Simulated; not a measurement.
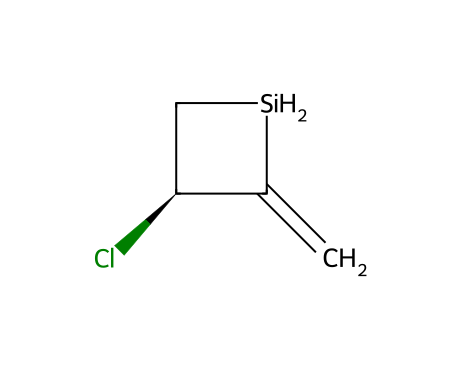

Source: calculation with the program.

2D structure.

Q: Give its SMILES.

A: C=C1[SiH2]C[C@@H]1Cl

Q: What is the molecular formula?

A: C4H7ClSi.

Q: An optimisation with PBE0-D4/def2-TZVP gave a structure of which point group?

A: C1.

Time and hardware: the PBE0-D4/def2-TZVP relaxation behind this (13 atoms in its input) took 19 s on one NVIDIA H100 GPU, with 2 threads of AMD EPYC 7R13. The host and GPU were shared, and the program was a development build.
